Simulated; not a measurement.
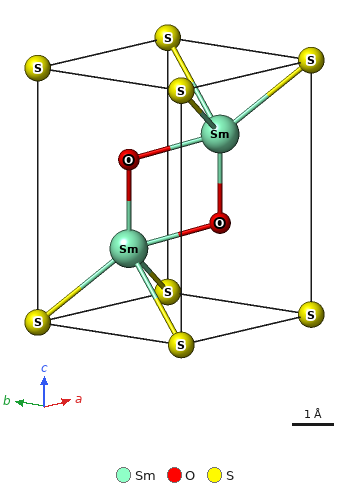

*The input geometry (ball-and-stick view of the cell of the calculation, seen at an oblique angle).*

Near neighbours in the crystal (not all of them lie inside the picture): Sm has 4 O at 2.33 Å and 3 S at 2.92 Å; O has 4 Sm at 2.33 Å; S has 6 Sm at 2.92 Å.

## Single-point calculation, with input and output: Sm₂SO₂ (part 1 of 3)

System: Sm₂SO₂ (P-3m1, 5 atoms in the cell).
Method: DFT PBE+U, scalar-relativistic, plane waves, PAW, Ueff = 3 eV on Sm atom 1 f; Ueff = 3 eV on Sm atom 2 f, spin-polarised.

The structure was built on a prototype by a generator; it need not be a known phase. The run did not end well. It belongs to a series of runs on one base structure; here: ferrimagnetic site moments held.

The input
```yaml
crystal:
  lattice:
    - [3.90424407, 0.0, 0.0]
    - [-1.95212203, 3.38117454, 0.0]
    - [0.0, 0.0, 6.64987206]
  atoms:
    - { symbol: Sm, position: [0.3333333333, 0.6666666667, 0.28], spin: 4.9 }
    - { symbol: Sm, position: [0.6666666667, 0.3333333333, 0.72], spin: -2.45 }
    - { symbol: O, position: [0.3333333333, 0.6666666667, 0.63] }
    - { symbol: O, position: [0.6666666667, 0.3333333333, 0.37] }
    - { symbol: S, position: [0.0, 0.0, 0.0] }
basis:
  ecutwfc: 420
  ecutrho_ratio: 4
kpoints:
  mp_grid: { grid: [6, 6, 3] }
hamiltonian:
  xc: pbe
  hubbard:
    sites: [{ site: 0, l: f, u_eff: 3.0 }, { site: 1, l: f, u_eff: 3.0 }]
scf:
  occupations: { method: gaussian, width: 0.05 }
  lower_state_search: "off"
  max_iter: 150
output:
  forces: true
  stress: true
  eigenvalues: true
  populations: true
  hubbard: { sites: [{ site: 0, l: f }, { site: 1, l: f }] }
magnetization:
  spin_polarized: true
  spin_locking: { lock_spins: true }
```

Launch command:
```bash
dft run input.yaml --threads 4 --pin off --max-ram 6144MiB --backend cpu --events-out ev --progress --plain --runs-dir out
```

Output
```
Warning: output.stress: scf.convergence.dr2_threshold = 1e-7 eV (the SCF's general default) is looser than the 5e-10 eV advised for a printed stress (1e-10 eV for each atom of the cell: 5). What an SCF threshold leaves in a stress goes as its square root, and in the free energy as the threshold itself, and one threshold admits the most on a small cell: of the crystals measured, under no hybrid functional and no lock of the moments, on runs that ended without the residual-converged pass, on stresses that held no estimate of that error, the worst erred by over 100 MPa in a component at 1e-7 eV an atom and by under 5 at 1e-10. Set scf.convergence.dr2_threshold to 5e-10 eV or tighter. The threshold is an SCF's pass mark: one that does not reach it within its budget of iterations ends unconverged, or closes short of it on a stop that the run arms, and scf.convergence.dr2_threshold's page says what that costs each kind of run
Warning: output.stress: the lock of the moments that magnetization.spin_locking holds to the close lets an SCF meet its threshold on dr2 anywhere within the lock's freeze window, and the stress can move with the moments there: no threshold on dr2 bounds that. The window is the square root of the freeze energy over magnetization.spin_locking.lambda. Set magnetization.spin_locking.freeze_energy_tol to 1e-7 of magnetization.spin_locking.lambda or tighter (1e-7 eV at magnetization.spin_locking.lambda's default), and hold the SCF's own gates tight with it: the threshold on dr2 and, on a non-collinear run, whose gate on the magnetisation can be let go, scf.convergence.magnetization_residual_energy_tol, under 2e-7 eV over the cell's volume in cubic angstroms (a run under these bars is not thereby shown to hold its stress)
Sm: projections on atomic orbitals take those of the free atom [Kr 4d10] 4f6 5s2 5p6 5d0 6s2, of charge +0.00 (hamiltonian.pseudopotentials.projection_atoms); the dataset's partial waves leave at most 1.0e-3 of an orbital's norm unspanned inside its sphere
O: projections on atomic orbitals take those of the free atom [He] 2s2 2p4, of charge +0.00 (hamiltonian.pseudopotentials.projection_atoms); the dataset's partial waves leave at most 1.9e-8 of an orbital's norm unspanned inside its sphere
S: projections on atomic orbitals take those of the free atom [Ne] 3s2 3p4, of charge +0.00 (hamiltonian.pseudopotentials.projection_atoms); the dataset's partial waves leave at most 1.6e-7 of an orbital's norm unspanned inside its sphere
band count auto-derived: 39, from the close of a first SCF at 35 (N_el = 50.0; filled up to band 25; 35 by the electrons, moments and atoms)
Engine: dft, aarch64-unknown-linux-gnu
Pseudopotentials: kind: paw
Pseudopotential: Sm, paw, valence charge 16, recommended cutoff 420 eV (normal), Sm.paw
Pseudopotential: O, paw, valence charge 6, recommended cutoff 420 eV (normal), O.paw
Pseudopotential: S, paw, valence charge 6, recommended cutoff 420 eV (normal), S.paw
Functional definition: PBE
  parameter kappa = 0.804
  parameter beta = 0.06672455060314922
  exchange = pbe_x(kappa = kappa, mu = beta*pi^2/3)
  correlation = pbe_c(beta = beta)
Crystal: 5 atoms, lattice volume = 87.784 Å³
Basis set: ecut = 420 eV, 1715 PW (Γ), exchange–correlation on 54×54×90 points (8 copies of the dense FFT grid, shifted against one another)
Bands: 35, of which v1, the nominal top of the filled ones, is band 25 counted from 1 (24 counted from 0)
Symmetry: 6 space group operations
Space group: P3m1 (ITA 156), of the structure as read, at distance tolerance 4.4e-5 Å
Magnetic group: BNS 156.49 (UNI 1279), of the structure as read, at distance tolerance 4.4e-5 Å
k-points: 17 of 108 (time reversal used)
Non-local potential: Sm, projectors of the file, l = 0: 3, l = 1: 2, l = 2: 2, l = 3: 3
Non-local potential: O, projectors of the file, l = 0: 2, l = 1: 2, l = 2: 1
Non-local potential: S, projectors of the file, l = 0: 2, l = 1: 2, l = 2: 2
PAW form: soft (Blöchl's): semilocal exchange-correlation on the pseudo side does not see the compensation charge
PAW one-centre angular grid: Sm, 590 points (default); XC on 64 Gauss nodes
PAW one-centre angular grid: O, 110 points (default); XC on 64 Gauss nodes
PAW one-centre angular grid: S, 110 points (default); XC on 64 Gauss nodes
Initial density: superposition of atomic densities (chi_scale 0.1, normalization cell, long waves kept (reshape's long-wave potential 0.26 eV rms))
Starting moments: Σ|m| = 7.35 μB on 2 of 5 sites
Initial wavefunctions: pseudopotential atomic-orbital guess
Functional: x = pbe(κ = 0.804, μ = 0.2195149727645171), c = pbe(β = 0.06672455060314922)
SCF iter   1: F=-18444.029316 eV  HF=-18545.243992 eV  |F-HF|=1.01e2  |Δ(HF+E_count)|=         —  Δρ=3.96e-1 (↑3.77e-1 ↓3.96e-1)  dr2=1.12e2  dr2_m=9.98e1  M=0.997 μB ∫|m|=14.960 μB  β_m=0.30  ethr=3.10e-3  ⟨swp⟩=6.0  Hψ=5309  notcnv=0
preconditioner: auto → Kerker (q_TF=auto, 2.484 Å⁻¹)  [metal: Δε(μ)=0.017 eV  Ē_g=11.043 eV  σ=0.050 eV  W_gap=0.19  n_scr=22 (ndim 8)  ℏωp=26.9 eV  f_vac=0.000  D(μ)=4.85/eV (n_scr^D=36)]
spin=Collinear: Kerker preconditioning applied to the charge; magnetization (m = ρ↑ − ρ↓) channel mixes plain (no charge-response kernel on spin).
SCF iter   2: F=-18316.273772 eV  HF=-18538.244745 eV  |F-HF|=2.22e2  |Δ(HF+E_count)|=    7.00e0  Δρ=3.23e-1 (↑2.24e-1 ↓3.23e-1)  dr2=2.15e2  dr2_m=2.25e1  M=6.035 μB ∫|m|=8.443 μB  β_m=0.28  ethr=3.10e-3  ⟨swp⟩=5.8  Hψ=3518  notcnv=0  defer=145
SCF iter   3: F=-17308.930600 eV  HF=-18568.156274 eV  |F-HF|=1.26e3  |Δ(HF+E_count)|=    2.99e1  Δρ=6.96e-1 (↑6.96e-1 ↓3.39e-1)  dr2=1.17e3  dr2_m=3.93e1  M=-0.075 μB ∫|m|=0.910 μB  β_m=0.18  ethr=3.10e-3  ⟨swp⟩=4.5  Hψ=3727  notcnv=0  defer=131  recentre
SCF iter   4: F=-18448.515123 eV  HF=-18529.864111 eV  |F-HF|=8.13e1  |Δ(HF+E_count)|=    3.83e1  Δρ=2.44e-1 (↑2.44e-1 ↓1.20e-1)  dr2=8.03e1  dr2_m=1.63e1  M=4.000 μB ∫|m|=10.272 μB  β_m=0.12  ethr=3.10e-3  ⟨swp⟩=4.7  Hψ=3241  notcnv=0  defer=97
SCF iter   5: F=-18414.298596 eV  HF=-18531.857515 eV  |F-HF|=1.18e2  |Δ(HF+E_count)|=    1.99e0  Δρ=3.04e-1 (↑2.37e-1 ↓3.04e-1)  dr2=1.18e2  dr2_m=3.94e1  M=-4.000 μB ∫|m|=10.078 μB  β_m=0.62  ethr=3.10e-3  ⟨swp⟩=3.7  Hψ=2824  notcnv=0  defer=81
SCF iter   6: F=-18246.016971 eV  HF=-18538.179088 eV  |F-HF|=2.92e2  |Δ(HF+E_count)|=    6.32e0  Δρ=2.93e-1 (↑2.93e-1 ↓2.60e-1)  dr2=2.81e2  dr2_m=7.92e0  M=3.593 μB ∫|m|=10.409 μB  β_m=0.44  ethr=3.10e-3  ⟨swp⟩=4.7  Hψ=3437  notcnv=0  defer=36
SCF iter   7: F=-18143.262215 eV  HF=-18528.994317 eV  |F-HF|=3.86e2  |Δ(HF+E_count)|=    9.18e0  Δρ=4.47e-1 (↑4.47e-1 ↓1.89e-1)  dr2=3.76e2  dr2_m=3.26e1  M=-2.441 μB ∫|m|=4.740 μB  β_m=0.44  ethr=3.10e-3  ⟨swp⟩=3.7  Hψ=3227  notcnv=0  defer=127
SCF iter   8: F=-18454.300156 eV  HF=-18532.032651 eV  |F-HF|=7.77e1  |Δ(HF+E_count)|=    3.04e0  Δρ=2.03e-1 (↑2.03e-1 ↓8.54e-2)  dr2=7.42e1  dr2_m=6.77e0  M=4.000 μB ∫|m|=10.080 μB  β_m=0.44  ethr=3.10e-3  ⟨swp⟩=3.5  Hψ=2979  notcnv=0  defer=46
SCF iter   9: F=-18456.380398 eV  HF=-18530.051628 eV  |F-HF|=7.37e1  |Δ(HF+E_count)|=    1.98e0  Δρ=1.87e-1 (↑1.87e-1 ↓9.33e-2)  dr2=7.16e1  dr2_m=5.68e0  M=4.000 μB ∫|m|=10.011 μB  β_m=0.72  ethr=3.10e-3  ⟨swp⟩=2.4  Hψ=2375  notcnv=0  defer=191
SCF iter  10: F=-18529.089977 eV  HF=-18528.185346 eV  |F-HF|=9.05e-1  |Δ(HF+E_count)|=    1.87e0  Δρ=8.89e-2 (↑8.89e-2 ↓7.68e-2)  dr2=8.17e-1  dr2_m=5.28e0  M=3.529 μB ∫|m|=7.063 μB  β_m=0.86  ethr=3.10e-3  ⟨swp⟩=3.4  Hψ=2073  notcnv=0  defer=149
SCF iter  11: F=-18330.505954 eV  HF=-18530.085393 eV  |F-HF|=2.00e2  |Δ(HF+E_count)|=    1.90e0  Δρ=3.40e-1 (↑3.40e-1 ↓1.03e-1)  dr2=1.95e2  dr2_m=1.82e1  M=0.000 μB ∫|m|=4.962 μB  β_m=0.65  ethr=1.63e-3  ⟨swp⟩=3.9  Hψ=2467  notcnv=0  defer=119  recentre
SCF iter  12: F=-18417.744651 eV  HF=-18529.658965 eV  |F-HF|=1.12e2  |Δ(HF+E_count)|=   4.26e-1  Δρ=2.50e-1 (↑2.50e-1 ↓9.29e-2)  dr2=1.10e2  dr2_m=1.02e1  M=0.000 μB ∫|m|=6.258 μB  β_m=0.50  ethr=1.63e-3  ⟨swp⟩=3.0  Hψ=2376  notcnv=0  defer=132
SCF iter  13: F=-18477.213675 eV  HF=-18530.437899 eV  |F-HF|=5.32e1  |Δ(HF+E_count)|=   7.79e-1  Δρ=1.80e-1 (↑1.80e-1 ↓4.71e-2)  dr2=5.22e1  dr2_m=5.14e0  M=0.906 μB ∫|m|=6.642 μB  β_m=0.88  ethr=1.63e-3  ⟨swp⟩=3.8  Hψ=1901  notcnv=0  defer=90
SCF iter  14: F=-18517.113027 eV  HF=-18529.432171 eV  |F-HF|=1.23e1  |Δ(HF+E_count)|=    1.01e0  Δρ=1.01e-1 (↑1.01e-1 ↓1.19e-2)  dr2=1.27e1  dr2_m=1.98e0  M=2.000 μB ∫|m|=6.931 μB  β_m=0.99  ethr=1.63e-3  ⟨swp⟩=4.1  Hψ=3438  notcnv=0  defer=88
SCF iter  15: F=-18529.026986 eV  HF=-18529.373450 eV  |F-HF|=3.46e-1  |Δ(HF+E_count)|=   5.87e-2  Δρ=4.06e-2 (↑4.06e-2 ↓1.01e-2)  dr2=1.50e0  dr2_m=3.97e-1  M=2.000 μB ∫|m|=8.800 μB  β_m=0.86  ethr=1.63e-3  ⟨swp⟩=3.1  Hψ=2130  notcnv=0  defer=75
SCF iter  16: F=-18513.363743 eV  HF=-18530.263615 eV  |F-HF|=1.69e1  |Δ(HF+E_count)|=   8.90e-1  Δρ=1.21e-1 (↑1.21e-1 ↓1.04e-2)  dr2=1.75e1  dr2_m=3.03e0  M=2.000 μB ∫|m|=10.161 μB  β_m=0.50  ethr=1.63e-3  ⟨swp⟩=3.6  Hψ=2574  notcnv=0  defer=94  recentre
SCF iter  17: F=-18528.008145 eV  HF=-18530.092814 eV  |F-HF|=2.08e0  |Δ(HF+E_count)|=   1.71e-1  Δρ=4.72e-2 (↑4.72e-2 ↓9.17e-3)  dr2=2.57e0  dr2_m=4.74e-1  M=2.000 μB ∫|m|=9.152 μB  β_m=0.97  ethr=1.63e-3  ⟨swp⟩=2.2  Hψ=1570  notcnv=0  defer=131
SCF iter  18: F=-18529.310051 eV  HF=-18530.749081 eV  |F-HF|=1.44e0  |Δ(HF+E_count)|=   6.56e-1  Δρ=4.25e-2 (↑4.25e-2 ↓2.05e-2)  dr2=2.11e0  dr2_m=3.57e-1  M=2.000 μB ∫|m|=8.221 μB  β_m=0.81  ethr=1.63e-3  ⟨swp⟩=4.3  Hψ=3421  notcnv=0  defer=141
SCF iter  19: F=-18530.788432 eV  HF=-18530.626197 eV  |F-HF|=1.62e-1  |Δ(HF+E_count)|=   1.23e-1  Δρ=1.68e-2 (↑1.68e-2 ↓4.50e-3)  dr2=2.11e-1  dr2_m=5.88e-2  M=2.000 μB ∫|m|=8.339 μB  β_m=0.90  ethr=1.63e-3  ⟨swp⟩=3.2  Hψ=2535  notcnv=0  defer=147
SCF iter  20: F=-18530.315516 eV  HF=-18530.776416 eV  |F-HF|=4.61e-1  |Δ(HF+E_count)|=   1.50e-1  Δρ=2.91e-2 (↑2.91e-2 ↓8.43e-3)  dr2=5.88e-1  dr2_m=2.63e-1  M=2.000 μB ∫|m|=8.611 μB  β_m=0.94  ethr=4.22e-4  ⟨swp⟩=3.7  Hψ=2818  notcnv=0  defer=113
SCF iter  21: F=-18530.767045 eV  HF=-18530.790255 eV  |F-HF|=2.32e-2  |Δ(HF+E_count)|=   1.38e-2  Δρ=1.35e-2 (↑1.35e-2 ↓4.69e-3)  dr2=1.41e-1  dr2_m=3.64e-2  M=2.000 μB ∫|m|=8.343 μB  β_m=0.75  ethr=4.22e-4  ⟨swp⟩=3.9  Hψ=2511  notcnv=0  defer=110
SCF iter  22: F=-18530.883634 eV  HF=-18530.884754 eV  |F-HF|=1.12e-3  |Δ(HF+E_count)|=   9.45e-2  Δρ=4.90e-3 (↑4.90e-3 ↓1.04e-3)  dr2=1.48e-2  dr2_m=6.05e-3  M=2.000 μB ∫|m|=8.308 μB  β_m=0.88  ethr=2.83e-4  ⟨swp⟩=3.9  Hψ=2497  notcnv=0  defer=107
SCF iter  23: F=-18530.881034 eV  HF=-18530.907194 eV  |F-HF|=2.62e-2  |Δ(HF+E_count)|=   2.24e-2  Δρ=4.95e-3 (↑4.95e-3 ↓1.19e-3)  dr2=2.96e-2  dr2_m=4.33e-3  M=2.000 μB ∫|m|=8.342 μB  β_m=0.94  ethr=2.96e-5  ⟨swp⟩=2.3  Hψ=1999  notcnv=0  defer=104
SCF iter  24: F=-18530.894412 eV  HF=-18530.913349 eV  |F-HF|=1.89e-2  |Δ(HF+E_count)|=   6.16e-3  Δρ=3.88e-3 (↑3.88e-3 ↓7.07e-4)  dr2=2.00e-2  dr2_m=2.72e-3  M=2.000 μB ∫|m|=8.341 μB  β_m=0.97  ethr=2.96e-5  ⟨swp⟩=2.2  Hψ=1856  notcnv=0  defer=104
SCF iter  25: F=-18530.915434 eV  HF=-18530.915522 eV  |F-HF|=8.79e-5  |Δ(HF+E_count)|=   2.17e-3  Δρ=8.14e-4 (↑8.14e-4 ↓4.01e-4)  dr2=7.67e-4  dr2_m=9.56e-5  M=2.000 μB ∫|m|=8.296 μB  β_m=0.98  ethr=2.96e-5  ⟨swp⟩=2.5  Hψ=1819  notcnv=0  defer=104
SCF iter  26: F=-18530.917246 eV  HF=-18530.917049 eV  |F-HF|=1.96e-4  |Δ(HF+E_count)|=   1.53e-3  Δρ=2.76e-4 (↑2.76e-4 ↓1.43e-4)  dr2=3.80e-5  dr2_m=2.51e-5  M=2.000 μB ∫|m|=8.301 μB  β_m=0.99  ethr=1.53e-6  ⟨swp⟩=2.1  Hψ=2335  notcnv=0  defer=96
SCF iter  27: F=-18530.916611 eV  HF=-18530.916906 eV  |F-HF|=2.95e-4  |Δ(HF+E_count)|=   1.43e-4  Δρ=5.78e-4 (↑5.78e-4 ↓1.17e-4)  dr2=4.20e-4  dr2_m=6.05e-5  M=2.000 μB ∫|m|=8.293 μB  β_m=0.99  ethr=7.59e-8  ⟨swp⟩=2.1  Hψ=2129  notcnv=0  defer=96
SCF iter  28: F=-18530.916407 eV  HF=-18530.916705 eV  |F-HF|=2.99e-4  |Δ(HF+E_count)|=   2.01e-4  Δρ=5.19e-4 (↑5.19e-4 ↓1.43e-4)  dr2=3.34e-4  dr2_m=3.76e-5  M=2.000 μB ∫|m|=8.300 μB  β_m=1.00  ethr=7.59e-8  ⟨swp⟩=3.9  Hψ=2863  notcnv=0  defer=96
SCF iter  29: F=-18530.917707 eV  HF=-18530.917711 eV  |F-HF|=3.63e-6  |Δ(HF+E_count)|=   1.01e-3  Δρ=1.52e-4 (↑1.52e-4 ↓9.58e-5)  dr2=4.36e-5  dr2_m=5.90e-6  M=2.000 μB ∫|m|=8.299 μB  β_m=1.00  ethr=7.59e-8  ⟨swp⟩=2.4  Hψ=2150  notcnv=0  defer=93
SCF iter  30: F=-18530.917901 eV  HF=-18530.917869 eV  |F-HF|=3.18e-5  |Δ(HF+E_count)|=   1.59e-4  Δρ=8.47e-5 (↑8.47e-5 ↓7.59e-5)  dr2=1.09e-5  dr2_m=3.02e-6  M=2.000 μB ∫|m|=8.298 μB  β_m=1.00  ethr=7.59e-8  ⟨swp⟩=2.1  Hψ=1928  notcnv=0  defer=93
SCF iter  31: F=-18530.918116 eV  HF=-18530.918131 eV  |F-HF|=1.48e-5  |Δ(HF+E_count)|=   2.61e-4  Δρ=1.58e-4 (↑1.58e-4 ↓1.06e-4)  dr2=4.59e-5  dr2_m=3.62e-6  M=2.000 μB ∫|m|=8.298 μB  β_m=0.89  ethr=2.19e-8  ⟨swp⟩=2.4  Hψ=1931  notcnv=0  defer=93
SCF iter  32: F=-18530.918579 eV  HF=-18530.918576 eV  |F-HF|=3.05e-6  |Δ(HF+E_count)|=   4.45e-4  Δρ=1.17e-4 (↑1.17e-4 ↓7.79e-5)  dr2=2.05e-5  dr2_m=2.59e-6  M=2.000 μB ∫|m|=8.299 μB  β_m=0.71  ethr=2.19e-8  ⟨swp⟩=2.7  Hψ=2168  notcnv=0  defer=92
SCF iter  33: F=-18530.918738 eV  HF=-18530.918733 eV  |F-HF|=5.14e-6  |Δ(HF+E_count)|=   1.56e-4  Δρ=8.54e-5 (↑8.54e-5 ↓6.68e-5)  dr2=1.29e-5  dr2_m=1.57e-6  M=2.000 μB ∫|m|=8.298 μB  β_m=0.40  ethr=2.19e-8  ⟨swp⟩=2.5  Hψ=1973  notcnv=0  defer=92
SCF iter  34: F=-18530.918833 eV  HF=-18530.918823 eV  |F-HF|=9.36e-6  |Δ(HF+E_count)|=   9.08e-5  Δρ=3.83e-5 (↑3.57e-5 ↓3.83e-5)  dr2=3.80e-6  dr2_m=8.21e-7  M=2.000 μB ∫|m|=8.298 μB  β_m=0.29  ethr=2.19e-8  ⟨swp⟩=2.4  Hψ=1971  notcnv=0  defer=92
SCF iter  35: F=-18530.918992 eV  HF=-18530.918987 eV  |F-HF|=4.99e-6  |Δ(HF+E_count)|=   1.63e-4  Δρ=3.95e-5 (↑3.95e-5 ↓3.02e-5)  dr2=3.58e-6  dr2_m=6.49e-7  M=2.000 μB ∫|m|=8.298 μB  β_m=0.51  ethr=7.60e-9  ⟨swp⟩=2.7  Hψ=2018  notcnv=0  defer=92
SCF iter  36: F=-18530.919439 eV  HF=-18530.919442 eV  |F-HF|=2.55e-6  |Δ(HF+E_count)|=   4.55e-4  Δρ=7.33e-5 (↑7.33e-5 ↓1.62e-5)  dr2=5.28e-6  dr2_m=1.10e-6  M=2.000 μB ∫|m|=8.297 μB  β_m=0.61  ethr=7.16e-9  ⟨swp⟩=3.8  Hψ=2834  notcnv=0  defer=92
SCF iter  37: F=-18530.919479 eV  HF=-18530.919478 eV  |F-HF|=1.31e-6  |Δ(HF+E_count)|=   3.64e-5  Δρ=3.78e-5 (↑3.78e-5 ↓1.73e-5)  dr2=1.31e-6  dr2_m=3.85e-7  M=2.000 μB ∫|m|=8.297 μB  β_m=0.80  ethr=7.16e-9  ⟨swp⟩=2.7  Hψ=2255  notcnv=0  defer=92
SCF iter  38: F=-18530.919386 eV  HF=-18530.919386 eV  |F-HF|=1.47e-8  |Δ(HF+E_count)|=   9.20e-5  Δρ=1.89e-5 (↑1.89e-5 ↓7.28e-6)  dr2=3.08e-7  dr2_m=8.88e-8  M=2.000 μB ∫|m|=8.297 μB  β_m=0.79  ethr=2.62e-9  ⟨swp⟩=2.1  Hψ=1818  notcnv=0  defer=92
SCF iter  39: F=-18530.919468 eV  HF=-18530.919468 eV  |F-HF|=4.23e-8  |Δ(HF+E_count)|=   8.23e-5  Δρ=6.52e-6 (↑6.52e-6 ↓5.07e-6)  dr2=1.07e-7  dr2_m=4.44e-9  M=2.000 μB ∫|m|=8.297 μB  β_m=0.90  ethr=6.15e-10  ⟨swp⟩=2.9  Hψ=2124  notcnv=0  defer=92
SCF iter  40: F=-18530.919471 eV  HF=-18530.919471 eV  |F-HF|=3.07e-8  |Δ(HF+E_count)|=   2.50e-6  Δρ=5.48e-6 (↑5.48e-6 ↓4.53e-6)  dr2=5.39e-8  dr2_m=2.74e-9  M=2.000 μB ∫|m|=8.297 μB  ethr=2.00e-10  ⟨swp⟩=12.4  Hψ=6613  notcnv=0
Constraint outer step 1 at iter 40: max|Δm| = 3.21e-1 μB  λ_eff = 1.000 eV/μB²  [c0 t1: gradient δμ = -6.421e-1 eV/μB]
Mixer restart at iter 40: flushing history
SCF iter  41: F=-18530.623400 eV  HF=-18530.987245 eV  |F-HF|=3.64e-1  |Δ(HF+E_count)|=         —  Δρ=2.27e-2 (↑2.27e-2 ↓4.81e-3)  dr2=4.06e-1  dr2_m=1.48e-1  M=2.144 μB ∫|m|=8.092 μB  β_m=0.90  ethr=1.08e-10  ⟨swp⟩=6.9  Hψ=6338  notcnv=0
SCF iter  42: F=-18505.008285 eV  HF=-18531.767167 eV  |F-HF|=2.68e1  |Δ(HF+E_count)|=   7.80e-1  Δρ=1.50e-1 (↑1.50e-1 ↓6.08e-3)  dr2=2.68e1  dr2_m=4.33e0  M=2.019 μB ∫|m|=10.127 μB  β_m=0.03  ethr=8.13e-4  ⟨swp⟩=4.1  Hψ=2805  notcnv=0  defer=131  recentre
```

Time and hardware: the run behind this (5 atoms in its input) lasted 40 s of wall time on 4 threads of Arm Neoverse V2, with a peak memory of 0.43 GiB. The host was shared with other jobs. The program was a development build.
